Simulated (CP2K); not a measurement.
# CH5NSSi (SMILES SC1N[SiH2]1), step by step

We compute a structure relaxation (GFN1-xTB), then the harmonic vibrations of CH5NSSi. 

The results are computed with CP2K 2026.2.

4 further runs of the same task are left out: 1 that didn't finish, 3 set aside as unsound or not needed.

### 1 The structure to begin with

CH5NSSi: 9 atoms, total charge 0, spin state singlet. As SMILES, `SC1N[SiH2]1`. All atoms were displaced at random from a relaxed shape. The run starts from this shape.

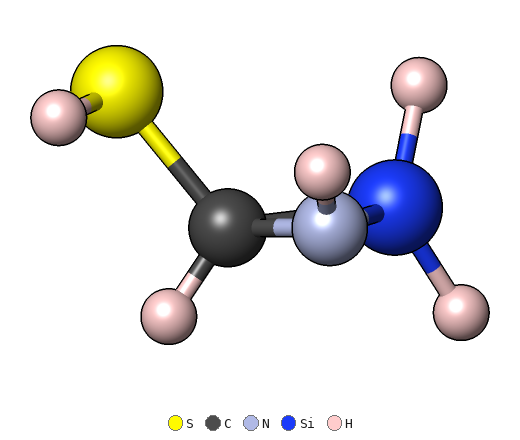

Viewed from a chosen angle; sulfur yellow, carbon dark grey, nitrogen light blue, silicon blue, hydrogen pink.

### 2 A structure relaxation at GFN1-xTB (run 1)

Contents of calc.inp:

```
&GLOBAL
  PROJECT calc
  RUN_TYPE GEO_OPT
  PRINT_LEVEL LOW
&END GLOBAL

&FORCE_EVAL
  METHOD QUICKSTEP
  &DFT
    CHARGE 0
    MULTIPLICITY 1
    &QS
      METHOD XTB
      EPS_DEFAULT 1.0E-10
      &XTB
        GFN_TYPE TBLITE
        &TBLITE
          METHOD GFN1
        &END TBLITE
        CHECK_ATOMIC_CHARGES F
      &END XTB
    &END QS
    &POISSON
      PERIODIC NONE
      POISSON_SOLVER ANALYTIC
    &END POISSON
    &SCF
      SCF_GUESS ATOMIC
      EPS_SCF 1.0E-07
      MAX_SCF 150
      ADDED_MOS 2
      &DIAGONALIZATION
        ALGORITHM STANDARD
      &END DIAGONALIZATION
      &MIXING
        METHOD DIRECT_P_MIXING
        ALPHA 0.4
      &END MIXING
    &END SCF
    &PRINT
      &MOMENTS
        PERIODIC F
        REFERENCE COM
        MAX_MOMENT 1
      &END MOMENTS
      &MULLIKEN OFF
      &END MULLIKEN
      &HIRSHFELD OFF
      &END HIRSHFELD
    &END PRINT
  &END DFT
  &SUBSYS
    &CELL
      ABC [angstrom] 14.7 15.8 16.4
      PERIODIC NONE
    &END CELL
    &COORD
      UNIT bohr
      S     -2.1270852     0.8740569    -3.0464880
      C     -0.6630199     1.0113852     0.1251679
      N      1.8703111     0.4109871     0.4474286
      Si     0.2423763    -2.0277423     1.7703729
      H     -1.1240866     2.8840887    -3.8951148
      H     -1.2803329     2.8307814     1.0218411
      H      3.0577413     0.6036088    -1.1082337
      H     -0.4263128    -4.2571127     0.4053028
      H      0.4483715    -2.0591117     4.3593865
    &END COORD
    &TOPOLOGY
      &CENTER_COORDINATES
      &END CENTER_COORDINATES
    &END TOPOLOGY
  &END SUBSYS
&END FORCE_EVAL

&MOTION
  &GEO_OPT
    OPTIMIZER BFGS
    MAX_ITER 100
    MAX_FORCE 1.0E-04
    RMS_FORCE 6.7E-05
  &END GEO_OPT
  &PRINT
    &TRAJECTORY
      &EACH
        GEO_OPT 1
      &END EACH
    &END TRAJECTORY
    &FORCES ON
      &EACH
        GEO_OPT 1
      &END EACH
    &END FORCES
    &RESTART OFF
    &END RESTART
    &RESTART_HISTORY OFF
    &END RESTART_HISTORY
  &END PRINT
&END MOTION
```

On the command line:

```
$ OMP_NUM_THREADS=1 cp2k.psmp -i calc.inp -o calc.out
```

The log of the run:

```text
CP2K| version string:                                       CP2K version 2026.2
[...]
 GLOBAL| Method name                                                        CP2K
[...]
 GLOBAL| Run type                                                        GEO_OPT
[...]
                             - Atoms:                                          9
[...]
                             - Spherical basis functions:                     36
[...]
 Number of electrons:                                                         24
[...]
  *** SCF run converged in    15 steps ***
[...]
 ENERGY| Total FORCE_EVAL ( QS ) energy [hartree]            -13.510569515956783
[...]
 OPT| Step number                                                              0
[...]
 OPT| Total energy [hartree]                                      -13.5105695160
[...]
 OPT| Step number                                                             28
[...]
 OPT| Total energy [hartree]                                      -13.5328694223
[...]
 OPT| Step number                                                             29
[...]
 OPT| Total energy [hartree]                                      -13.5328697497
[...]
 ***                    GEOMETRY OPTIMIZATION COMPLETED                      ***
[...]
  *** SCF run converged in     1 steps ***
[...]
  Fermi energy:                                                -0.24618812854015
[...]
 TB_DIPOLE| Moment [Debye]          0.45772668       0.16306257       0.26185202
 TB_DIPOLE| Derivative [a.u.]       0.00000000       0.00000000       0.00000000
 ENERGY| Total FORCE_EVAL ( QS ) energy [hartree]            -13.532869749663105
[...]
```

Run time: 1.5 s. Hardware: 1 thread of Arm Neoverse N1, shared host; peak memory 0.14 GiB.

Step by step:

| step | energy from the first frame kept (eV) | largest force (eV/Å) |
| --- | --- | --- |
| 1 | 0.0000 | 2.2364 |
| 3 | -0.1545 | 0.4197 |
| 5 | -0.1710 | 0.1828 |
| 7 | -0.1780 | 0.2004 |
| 9 | -0.1827 | 0.0870 |
| 11 | -0.1843 | 0.0745 |
| 13 | -0.1851 | 0.0442 |
| 15 | -0.1860 | 0.0611 |
| 17 | -0.1875 | 0.0787 |
| 19 | -0.1886 | 0.0254 |
| 21 | -0.1889 | 0.0399 |
| 23 | -0.1893 | 0.0180 |
| 25 | -0.1894 | 0.0149 |
| 27 | -0.1895 | 0.0099 |
| 29 | -0.1895 | 0.0066 |
| 30 | -0.1895 | 0.0066 |

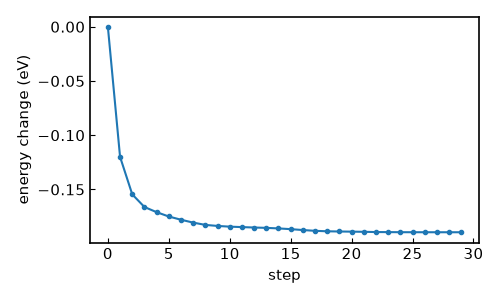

Energy along the run.

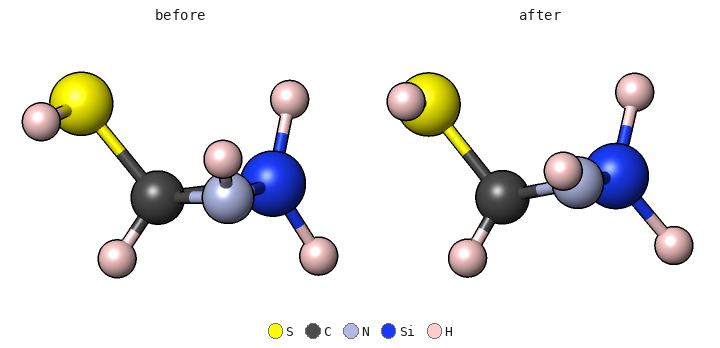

Before and after, at one scale.

After the run. Bond lengths: S1–C2 1.815 Å, C2–N3 1.542 Å, C2–Si4 1.853 Å, N3–Si4 1.683 Å, S1–H5 1.332 Å, C2–H6 1.090 Å, N3–H7 1.003 Å, Si4–H8 1.441 Å, Si4–H9 1.440 Å. Some angles: S1–C2–N3 113.2°, S1–C2–Si4 115.1°, N3–C2–Si4 58.6°, C2–N3–Si4 70.0°, C2–Si4–N3 51.4°, S1–C2–H6 112.0°, N3–C2–H6 111.5°, Si4–C2–H6 131.5°, C2–S1–H5 97.0°, C2–N3–H7 118.8°.

### 3 The harmonic vibrations at GFN1-xTB (run 2)

Contents of calc.inp:

```
&GLOBAL
  PROJECT calc
  RUN_TYPE VIBRATIONAL_ANALYSIS
  PRINT_LEVEL LOW
&END GLOBAL

&VIBRATIONAL_ANALYSIS
  DX 0.01
  INTENSITIES T
  NPROC_REP 1
  &PRINT
    &PROGRAM_RUN_INFO ON
    &END PROGRAM_RUN_INFO
  &END PRINT
&END VIBRATIONAL_ANALYSIS

&FORCE_EVAL
  METHOD QS
  &DFT
    &QS
      METHOD XTB
      EPS_DEFAULT 1.0E-10
      &XTB
        GFN_TYPE TBLITE
        &TBLITE
          METHOD GFN1
        &END TBLITE
        CHECK_ATOMIC_CHARGES F
      &END XTB
    &END QS
    &POISSON
      PERIODIC NONE
      POISSON_SOLVER ANALYTIC
    &END POISSON
    &SCF
      SCF_GUESS ATOMIC
      EPS_SCF 1.0E-08
      MAX_SCF 150
      ADDED_MOS 2
      &DIAGONALIZATION
        ALGORITHM STANDARD
      &END DIAGONALIZATION
      &MIXING
        METHOD DIRECT_P_MIXING
        ALPHA 0.4
      &END MIXING
    &END SCF
    &PRINT
      &MOMENTS
        PERIODIC F
        REFERENCE COM
        MAX_MOMENT 1
      &END MOMENTS
      &MULLIKEN OFF
      &END MULLIKEN
      &HIRSHFELD OFF
      &END HIRSHFELD
    &END PRINT
  &END DFT
  &SUBSYS
    &CELL
      ABC 14.9 15.8 16.4
      PERIODIC NONE
    &END CELL
    &COORD
      UNIT bohr
      S     11.0225495    16.4808930    12.4531780
      C     12.5472864    16.7130837    15.5168455
      N     15.3372327    15.8704945    15.4796821
      Si    13.5526981    13.6608113    16.9100196
      H     12.6149499    17.9788525    11.2047418
      H     12.3342972    18.5875219    16.3447628
      H     16.5560512    16.7921876    14.3569958
      H     12.8691464    11.3700512    15.6055454
      H     13.9812502    13.3551273    19.5807336
    &END COORD
    &TOPOLOGY
      &CENTER_COORDINATES
      &END CENTER_COORDINATES
    &END TOPOLOGY
  &END SUBSYS
&END FORCE_EVAL
```

On the command line:

```
$ OMP_NUM_THREADS=1 cp2k.psmp -i calc.inp -o calc.out
```

The log of the run:

```text
CP2K| version string:                                       CP2K version 2026.2
[...]
 GLOBAL| Method name                                                        CP2K
[...]
 GLOBAL| Run type                                           VIBRATIONAL_ANALYSIS
[...]
                             - Atoms:                                          9
[...]
                             - Spherical basis functions:                     36
[...]
  Dipole moment [Debye]
    X=   -0.00140292 Y=   -0.00101284 Z=   -0.01322585     Total=     0.01333856
 VIB|
[...]
 VIB|Frequency (cm^-1)  9.8877836943E+01    2.1754505266E+02    2.8474012087E+02
 VIB|IR int (KM/Mole)   4.8927606357E+00    1.3307248006E+01    7.9926003797E+00
[...]
 VIB|Frequency (cm^-1)  1.1982137358E+03    2.2555601952E+03    2.2677143641E+03
 VIB|IR int (KM/Mole)   8.5479422368E+00    9.1045206205E+01    3.5453945850E+01
[...]
 VIB|Frequency (cm^-1)  2.5833804063E+03    3.0127675949E+03    3.5373135320E+03
 VIB|IR int (KM/Mole)   6.2969252446E+01    2.0523330981E+01    6.2285160513E+00
[...]
```

Run time: 2.5 s. Hardware: 1 thread of Arm Neoverse N1, shared host; peak memory 0.15 GiB.

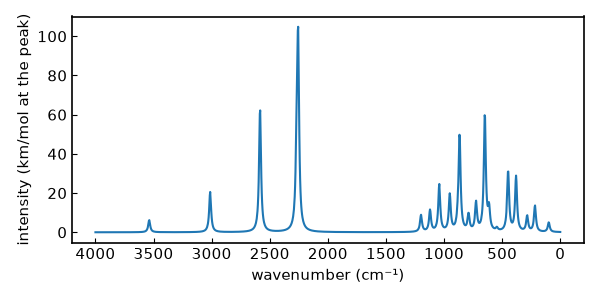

Harmonic infrared spectrum, unscaled, lines broadened by 10 cm⁻¹.

### 4 Results

| quantity | value |
| --- | --- |
| run 1, GFN1-xTB: total energy at the end | -13.53287 Eh |
| run 1, GFN1-xTB: dipole moment (from atomic charges alone) | 0.55 D |
| run 2, GFN1-xTB: lowest harmonic wavenumber | 99 cm⁻¹ |
| run 2, GFN1-xTB: highest harmonic wavenumber | 3537 cm⁻¹ |
| run 2, GFN1-xTB: zero-point energy | 146.3 kJ/mol |

**Reading.** The dipole (run 1, GFN1-xTB) comes from point charges on the atoms alone, without atomic dipoles, so it is partial. The optimisation (run 1, GFN1-xTB) took 29 steps and changed the energy by -0.607 eV. All 21 modes (run 2, GFN1-xTB) are real, so the shape is a minimum at this level.
